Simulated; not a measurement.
# Cu2Te (antifluorite type): testing the settings of Wannier runs

Aim: run 3 Wannier inputs for Cu2Te (antifluorite type) as typed, and read from each log whether it ends well.

Program: an electronic-structure code. Level of theory: plane waves, PAW; the settings change from run to run, as each input shows. These are calculated values, not measurements.

### Step 1. Starting point

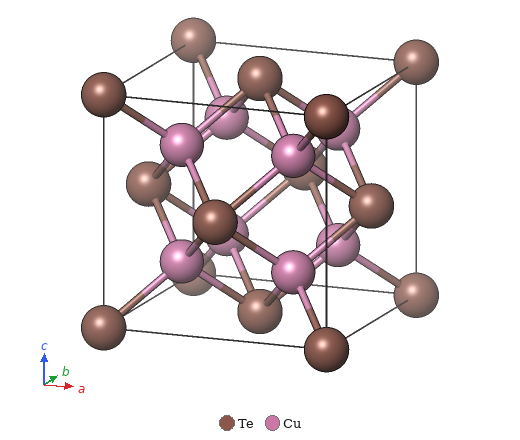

Start, viewed slightly off an axis; tellurium brown, copper pink. Atoms on the faces are drawn again on the opposite ones. The cell drawn here is the conventional one, which holds 4 of the cells typed in the input.

Structure file:

```
Te Cu
1.0
     0.00000    3.05957    3.05957
     3.05957    0.00000    3.05957
     3.05957    3.05957    0.00000
Te Cu
1 2
Direct
  0.00000 0.00000 0.00000
  0.25000 0.25000 0.25000
  0.75000 0.75000 0.75000
```

The cell was relaxed beforehand with r2SCAN; those runs aren't shown. No spin polarisation is used; should the compound be magnetic, its bands and low-energy spectrum would differ. No run includes spin-orbit coupling, which matters for Te.

### Step 2. Try 1

input.yaml reads:

```yaml
crystal:
  lattice:
    - [0.0, 3.0595730744, 3.0595730744]
    - [3.0595730744, 0.0, 3.0595730744]
    - [3.0595730744, 3.0595730744, 0.0]
  atoms:
    - { symbol: Te, position: [0.0, 0.0, 0.0] }
    - { symbol: Cu, position: [0.25, 0.25, 0.25] }
    - { symbol: Cu, position: [0.75, 0.75, 0.75] }
kpoints:
  mp_grid: { grid: [6, 6, 6] }
  band_path:
    path:
      - [[0.0, 0.0, 0.0], [0.5, 4.371639853435e-35, 0.5], [0.625, 0.25, 0.625]]
      - [[0.375, 0.375, 0.75], [0.0, 0.0, 0.0], [0.5, 0.5, 0.5], [0.5, 0.25, 0.75], [0.5, 4.371639853435e-35, 0.5]]
    npoints: 10
hamiltonian:
  xc: pbe
scf:
  occupations: { method: fermi_dirac, width: 0.02 }
  n_extra_bands: 13
output:
  forces: false
  stress: false
  eigenvalues: true
  wannier:
    kmesh: [6, 6, 6]
    projections: [{ species: Cu, l: d, shell: 3 }, { species: Te, l: p, shell: 5 }]
    minimise: true
    write_hr: true
    conv_tol: 1.0e-08
    max_iter: 3000
    disentanglement: { window: [2.99, 21.99], frozen_window: [8.49, 13.99] }
```

Launch:

```bash
> dft run input.yaml --threads 4 --pin off --max-ram 3686MiB --backend cpu --events-out ev --progress --plain --runs-dir out
```

Output:

```text
Warning: RAYON_NUM_THREADS=4 ignored (pool sized by the plan → 4); use --threads N
scf.n_extra_bands = 13 over 27 filled bands (N_el = 54.0): the run solves 40 bands
Engine: dft, aarch64-unknown-linux-gnu
Pseudopotentials: kind: paw
Pseudopotential: Te, paw, valence charge 16, recommended cutoff 420 eV (normal), Te.paw
Pseudopotential: Cu, paw, valence charge 19, recommended cutoff 420 eV (normal), Cu.paw
Functional definition: PBE
  parameter kappa = 0.804
  parameter beta = 0.06672455060314922
  exchange = pbe_x(kappa = kappa, mu = beta*pi^2/3)
  correlation = pbe_c(beta = beta)
Crystal: 3 atoms, lattice volume = 57.281 Å³
Basis set: ecut = 420 eV, 1139 PW (Γ)
Bands: 40, of which v1, the nominal top of the filled ones, is band 27 counted from 1 (26 counted from 0)
Symmetry: 48 space group operations
Space group: Fm-3m (ITA 225), of the structure as read, at distance tolerance 3.9e-5 Å
k-points: 16 of 216
Non-local potential: Te, projectors of the file, l = 0: 2, l = 1: 2, l = 2: 2, l = 3: 2
Non-local potential: Cu, projectors of the file, l = 0: 3, l = 1: 2, l = 2: 3, l = 3: 1
PAW form: soft (Blöchl's): semilocal exchange-correlation on the pseudo side does not see the compensation charge
PAW one-centre angular grid: Te, 590 points (default); XC on 64 Gauss nodes
PAW one-centre angular grid: Cu, 590 points (default); XC on 64 Gauss nodes
Initial density: superposition of atomic densities (neutral atoms: chi_scale 0, normalization atom), corrected by the library's trained network
Initial wavefunctions: pseudopotential atomic-orbital guess
Functional: x = pbe(κ = 0.804, μ = 0.2195149727645171), c = pbe(β = 0.06672455060314922)
SCF iter   1: F=—  HF=-20229.907479 eV  |F-HF|=—  |Δ(HF+E_count)|=         —  Δρ=1.93e-3  dr2=1.33e-3  ethr=1.77e-3  ⟨swp⟩=6.0  Hψ=2719  notcnv=0  defer=25
preconditioner: auto → none  [insulator: Δε(μ)=0.127 eV  Ē_g=13.040 eV  σ=0.020 eV  W_gap=0.53  n_scr=14 (ndim 8)  ℏωp=26.0 eV  f_vac=0.084  D(μ)=0.53/eV (n_scr^D=0)  ε∞_Penn≈5.0]
SCF iter   2: F=—  HF=-20229.907983 eV  |F-HF|=—  |Δ(HF+E_count)|=   5.04e-4  Δρ=2.69e-3  dr2=2.72e-3  ethr=2.46e-6  ⟨swp⟩=2.2  Hψ=1310  notcnv=0  defer=98
SCF iter   3: F=—  HF=-20229.907516 eV  |F-HF|=—  |Δ(HF+E_count)|=   4.67e-4  Δρ=6.59e-4  dr2=1.63e-4  ethr=2.46e-6  ⟨swp⟩=2.0  Hψ=864  notcnv=0  defer=98
SCF iter   4: F=—  HF=-20229.907676 eV  |F-HF|=—  |Δ(HF+E_count)|=   1.60e-4  Δρ=1.77e-4  dr2=1.16e-5  ethr=3.02e-7  ⟨swp⟩=2.0  Hψ=834  notcnv=0  defer=98
SCF iter   5: F=—  HF=-20229.907676 eV  |F-HF|=—  |Δ(HF+E_count)|=   2.37e-7  Δρ=3.60e-5  dr2=5.13e-7  ethr=2.15e-8  ⟨swp⟩=2.0  Hψ=749  notcnv=0  defer=98
SCF iter   6: F=-20229.907676 eV  HF=-20229.907676 eV  |F-HF|=5.39e-9  |Δ(HF+E_count)|=   4.11e-7  Δρ=6.28e-6  dr2=1.95e-8  ethr=1.85e-10  ⟨swp⟩=8.9  Hψ=2743  notcnv=0
SCF 1 converged in 6 iterations: F = -20229.907676 eV  dr2 = 1.95e-8
NSCF: frozen V_eff on 62 k-points
NSCF: frozen V_eff on 19 k-points
the Wannier pass solved 19 of the 216 points of its mesh, and has the states at the others by symmetry: states obtained by the crystal's operations at points that were solved too leave a residual of 3.50e-13 eV (read by the count's bands and the next), within 4.17e-6 eV
NSCF: frozen V_eff on 19 k-points
the Wannier pass solved 19 of the 216 points of its mesh, and has the states at the others by symmetry: states obtained by the crystal's operations at points that were solved too leave a residual of 8.57e-13 eV (read by the count's bands and the next), within 4.17e-6 eV
SCF converged after 6 iterations
Free energy (F): -20229.907676 eV
Harris-Foulkes:  -20229.907676 eV  (|F-HF|=5.39e-9)
Internal energy: -20229.907048 eV  (E = F + TS)
E sigma→0 (E₀):  -20229.907362 eV
Entropy (-TS):   -0.000627 eV (-0.209 meV/atom)
Fermi energy:    12.926330 eV
--- Per-component energies (eV) ---
  E_band       = -1090.896244
  E_kinetic    = 782.654138
  E_local      = -10978.670446  (includes V_loc(G=0)·N_el)
  E_nonlocal   = 490.753834
  E_hartree    = 5132.960490
  E_xc         = -300.908885
  E_vxc        = -332.077296  (∫ρ·V_xc dr)
  E_paw        = -8007.691767  (= ΣΔE_a)
  E_vpaw       = -1319.464792  (= ΣTr[D̂ρ^β])
  E_aug_tail   = 0.000458  (compensation charges beyond the density's cutoff)
  E_ewald      = -7349.004871
  E_smearing   = -0.000627  (= −TS)
  E_closure    = -0.000000  (closes the sum)
  Σ components = -20229.907676   (vs F -20229.907676, Δ=0.00e0)
--- Band table (eV; the first three rows and the last of 16) ---
  k-point 0: bands = ["-99.9184", "-99.9175", "-57.3228", "-57.3228", "-57.3228", "-57.3177", "-57.3177", "-57.3177", "-24.9639", "-24.9639", "-24.9639", "-24.9488", "-24.9488", "-0.8026", "7.8997", "7.8997", "7.8997", "9.1520", "9.1520", "10.0829", "10.0829", "10.0829", "10.4056", "10.4056", "12.7875", "12.9910", "12.9910", "12.9910", "15.1524", "15.1524", "15.1524", "17.1965", "20.5602", "20.5602", "20.5602", "21.5564", "21.5564", "24.3521", "31.4440", "31.4440"]
  k-point 1: bands = ["-99.9182", "-99.9176", "-57.3225", "-57.3224", "-57.3224", "-57.3180", "-57.3180", "-57.3180", "-24.9639", "-24.9637", "-24.9637", "-24.9487", "-24.9487", "-0.6036", "7.4390", "7.9406", "7.9406", "9.2137", "9.2137", "9.9887", "10.0254", "10.0254", "10.2851", "10.2851", "11.3034", "12.6212", "12.6212", "13.4105", "15.7426", "15.7751", "15.7751", "18.6180", "19.5876", "19.5876", "20.6184", "23.4868", "23.4868", "25.9045", "29.4025", "29.4025"]
  k-point 2: bands = ["-99.9181", "-99.9177", "-57.3215", "-57.3215", "-57.3215", "-57.3190", "-57.3190", "-57.3190", "-24.9639", "-24.9632", "-24.9632", "-24.9486", "-24.9486", "-0.1338", "6.3855", "8.0263", "8.0263", "9.3975", "9.3975", "9.7926", "9.8685", "9.8685", "10.0142", "10.0142", "10.2288", "12.2263", "12.2263", "13.0479", "16.2294", "16.2294", "18.0775", "18.4224", "20.1031", "20.1031", "23.7436", "25.4202", "25.4202", "26.0625", "26.9603", "26.9603"]
  k-point 15: bands = ["-99.9180", "-99.9179", "-57.3237", "-57.3234", "-57.3218", "-57.3187", "-57.3171", "-57.3169", "-24.9643", "-24.9628", "-24.9621", "-24.9490", "-24.9480", "0.5067", "6.0909", "7.2093", "8.0800", "9.3434", "9.3798", "9.3810", "9.7869", "9.8829", "9.8927", "10.0351", "10.0986", "10.5869", "10.5952", "14.6974", "15.4409", "17.9783", "18.4858", "21.8618", "22.4310", "22.5534", "23.9101", "24.8540", "25.6010", "27.2205", "27.2363", "27.9123"]
Error: a combination of the trial orbitals is all but absent from the optimal subspace at ik = 0: its weight there is 2.9e-15 of the largest combination's or less, which the computation cannot tell from zero, so that the projections give no starting gauge (the trial orbitals are those of output.wannier.projections, and ik = 0 is k-point 1 of the .win and .amn files); move output.wannier.disentanglement.frozen_window, whose bands are always kept in the subspace
```

Wall time 10 s (4 threads of Arm Neoverse V1, shared host); peak memory 0.55 GiB.

What is wrong: It ended in an error. Some combination of the trial orbitals has almost no weight, at one k point, in the states chosen from the window. To mend it, choose trial orbitals that match the bands, or move the windows as the message advises.

### Step 3. Try 2

input.yaml, as its differences from that of step 2:

```diff
@@ -20,3 +20,3 @@
   occupations: { method: fermi_dirac, width: 0.02 }
-  n_extra_bands: 13
+  n_extra_bands: 6
 output:
@@ -27,3 +27,3 @@
     kmesh: [6, 6, 6]
-    projections: [{ species: Cu, l: d, shell: 3 }, { species: Te, l: p, shell: 5 }]
+    projections: [{ species: Si, l: p }]
     minimise: true
@@ -31,3 +31,2 @@
     conv_tol: 1.0e-08
-    max_iter: 3000
-    disentanglement: { window: [2.99, 21.99], frozen_window: [8.49, 13.99] }
+    max_iter: 1000
```

Launch:

```bash
> dft run input.yaml --threads 4 --pin off --max-ram 3686MiB --backend cpu --events-out ev --progress --plain --runs-dir out
```

Output:

```text
Error: inconsistent input (output.wannier.projections[].species, crystal.atoms): output.wannier: Si is not a species of this cell
```

Wall time 0.06 s (4 threads of Arm Neoverse V1, shared host); peak memory 0.082 GiB.

Diagnosis: Refused before any calculation. The projections name an element that isn't in the cell. Cure: name an element of the cell.

### Step 4. Try 3

input.yaml, as its differences from that of step 3:

```diff
@@ -27,3 +27,3 @@
     kmesh: [6, 6, 6]
-    projections: [{ species: Si, l: p }]
+    projections: [{ species: Te, l: s, shell: 5 }, { species: Te, l: p, shell: 5 }]
     minimise: true
@@ -32 +32,2 @@
     max_iter: 1000
+    disentanglement: { window: [-0.75, 19.13], frozen_window: [9.65, 14.66] }
```

Launch:

```bash
> dft run input.yaml --threads 4 --pin off --max-ram 3686MiB --backend cpu --events-out ev --progress --plain --runs-dir out
```

Output:

```text
Warning: RAYON_NUM_THREADS=4 ignored (pool sized by the plan → 4); use --threads N
scf.n_extra_bands = 6 over 27 filled bands (N_el = 54.0): the run solves 33 bands
[... 9 set-up lines as earlier in the session ...]
Crystal: 3 atoms, lattice volume = 57.281 Å³
Basis set: ecut = 420 eV, 1139 PW (Γ)
Bands: 33, of which v1, the nominal top of the filled ones, is band 27 counted from 1 (26 counted from 0)
[... 2 set-up lines as earlier in the session ...]
k-points: 16 of 216
[... 8 set-up lines as earlier in the session ...]
SCF iter   1: F=—  HF=-20229.907820 eV  |F-HF|=—  |Δ(HF+E_count)|=         —  Δρ=1.94e-3  dr2=1.37e-3  ethr=1.77e-3  ⟨swp⟩=5.8  Hψ=2109  notcnv=0
preconditioner: auto → none  [insulator: Δε(μ)=0.127 eV  Ē_g=8.873 eV  σ=0.020 eV  W_gap=0.53  n_scr=14 (ndim 8)  ℏωp=26.0 eV  f_vac=0.084  D(μ)=0.53/eV (n_scr^D=0)  ε∞_Penn≈9.6]
SCF iter   2: F=—  HF=-20229.907974 eV  |F-HF|=—  |Δ(HF+E_count)|=   1.54e-4  Δρ=2.66e-3  dr2=2.65e-3  ethr=2.54e-6  ⟨swp⟩=2.6  Hψ=1285  notcnv=0  defer=24
SCF iter   3: F=—  HF=-20229.907521 eV  |F-HF|=—  |Δ(HF+E_count)|=   4.54e-4  Δρ=6.95e-4  dr2=1.73e-4  ethr=2.54e-6  ⟨swp⟩=2.1  Hψ=809  notcnv=0  defer=24
SCF iter   4: F=—  HF=-20229.907666 eV  |F-HF|=—  |Δ(HF+E_count)|=   1.45e-4  Δρ=1.70e-4  dr2=1.25e-5  ethr=3.21e-7  ⟨swp⟩=2.0  Hψ=762  notcnv=0  defer=24
SCF iter   5: F=—  HF=-20229.907675 eV  |F-HF|=—  |Δ(HF+E_count)|=   9.16e-6  Δρ=3.61e-5  dr2=4.90e-7  ethr=2.31e-8  ⟨swp⟩=2.0  Hψ=720  notcnv=0  defer=24
SCF iter   6: F=-20229.907676 eV  HF=-20229.907676 eV  |F-HF|=8.63e-9  |Δ(HF+E_count)|=   5.09e-7  Δρ=8.38e-6  dr2=3.27e-8  ethr=1.85e-10  ⟨swp⟩=6.6  Hψ=1730  notcnv=0
SCF 1 converged in 6 iterations: F = -20229.907676 eV  dr2 = 3.27e-8
NSCF: frozen V_eff on 62 k-points
NSCF: frozen V_eff on 19 k-points
the Wannier pass solved 19 of the 216 points of its mesh, and has the states at the others by symmetry: states obtained by the crystal's operations at points that were solved too leave a residual of 5.14e-13 eV (read by the count's bands and the next), within 4.17e-6 eV
NSCF: frozen V_eff on 19 k-points
the Wannier pass solved 19 of the 216 points of its mesh, and has the states at the others by symmetry: states obtained by the crystal's operations at points that were solved too leave a residual of 7.29e-13 eV (read by the count's bands and the next), within 4.17e-6 eV
SCF converged after 6 iterations
Free energy (F): -20229.907676 eV
Harris-Foulkes:  -20229.907676 eV  (|F-HF|=8.63e-9)
Internal energy: -20229.907049 eV  (E = F + TS)
E sigma→0 (E₀):  -20229.907362 eV
Entropy (-TS):   -0.000627 eV (-0.209 meV/atom)
Fermi energy:    12.926360 eV
--- Per-component energies (eV) ---
  E_band       = -1090.891898
  E_kinetic    = 782.654118
  E_local      = -10978.672883  (includes V_loc(G=0)·N_el)
  E_nonlocal   = 490.755018
  E_hartree    = 5132.962159
  E_xc         = -300.908694
  E_vxc        = -332.077083  (∫ρ·V_xc dr)
  E_paw        = -8007.692353  (= ΣΔE_a)
  E_vpaw       = -1319.462217  (= ΣTr[D̂ρ^β])
  E_aug_tail   = 0.000458  (compensation charges beyond the density's cutoff)
  E_ewald      = -7349.004871
  E_smearing   = -0.000627  (= −TS)
  E_closure    = 0.000000  (closes the sum)
  Σ components = -20229.907676   (vs F -20229.907676, Δ=0.00e0)
--- Band table (eV; the first three rows and the last of 16) ---
  k-point 0: bands = ["-99.9184", "-99.9175", "-57.3228", "-57.3228", "-57.3228", "-57.3177", "-57.3177", "-57.3177", "-24.9634", "-24.9634", "-24.9634", "-24.9483", "-24.9483", "-0.8024", "7.8997", "7.8997", "7.8997", "9.1520", "9.1520", "10.0828", "10.0828", "10.0828", "10.4055", "10.4055", "12.7876", "12.9911", "12.9911", "12.9911", "15.1524", "15.1524", "15.1524", "17.1965", "20.5602"]
  k-point 1: bands = ["-99.9183", "-99.9176", "-57.3225", "-57.3225", "-57.3225", "-57.3181", "-57.3181", "-57.3181", "-24.9634", "-24.9632", "-24.9632", "-24.9482", "-24.9482", "-0.6035", "7.4390", "7.9407", "7.9407", "9.2136", "9.2136", "9.9886", "10.0254", "10.0254", "10.2851", "10.2851", "11.3034", "12.6212", "12.6212", "13.4105", "15.7427", "15.7752", "15.7752", "18.6180", "19.5876"]
  k-point 2: bands = ["-99.9182", "-99.9178", "-57.3216", "-57.3216", "-57.3216", "-57.3190", "-57.3190", "-57.3190", "-24.9634", "-24.9627", "-24.9627", "-24.9481", "-24.9481", "-0.1337", "6.3855", "8.0264", "8.0264", "9.3974", "9.3974", "9.7926", "9.8684", "9.8684", "10.0142", "10.0142", "10.2288", "12.2263", "12.2263", "13.0479", "16.2294", "16.2294", "18.0776", "18.4225", "20.1031"]
  k-point 15: bands = ["-99.9180", "-99.9179", "-57.3237", "-57.3234", "-57.3218", "-57.3188", "-57.3172", "-57.3170", "-24.9639", "-24.9624", "-24.9616", "-24.9485", "-24.9475", "0.5069", "6.0909", "7.2093", "8.0801", "9.3434", "9.3798", "9.3809", "9.7869", "9.8828", "9.8927", "10.0351", "10.0985", "10.5869", "10.5952", "14.6974", "15.4410", "17.9784", "18.4859", "21.8619", "22.4311"]
WARN: one of the run's output files is refused, and neither it nor the files that depend on it are written in full: <dir> frozen window holds 9 > num_wann = 4 bands at ik = 0 (ik counts from 0, the k-points of the .win, .mmn and .eig files from 1)
Error: frozen window holds 9 > num_wann = 4 bands at ik = 0 (ik counts from 0, the k-points of the .win, .mmn and .eig files from 1)
```

It took 5.1 s on 4 threads of Arm Neoverse V1, shared host; peak memory 0.45 GiB.

What is wrong: The run stopped with an error. The frozen window holds more states than there are functions. Fix: project on all shells that make up the frozen bands, or narrow the frozen window.

### Step 5. Summary

| try | settings | ended | fault | time |
| --- | --- | --- | --- | --- |
| 1 | PBE, 13 functions, 6×6×6, window 2.99 to 21.99 eV, frozen 8.49 to 13.99 eV | stopped by an error | some combination of the trial orbitals has almost no weight, at one k point, in the states chosen from the window | 10 s |
| 2 | PBE, 0 functions, 6×6×6 | refused | the projections name an element that isn't in the cell | 0.06 s |
| 3 | PBE, 4 functions, 6×6×6, window -0.75 to 19.13 eV, frozen 9.65 to 14.66 eV | stopped by an error | the frozen window holds more states than there are functions | 5.1 s |

**Reading.** 2 stopped by an error, 1 refused. No run passed without a fault or warning, so no result is quoted.
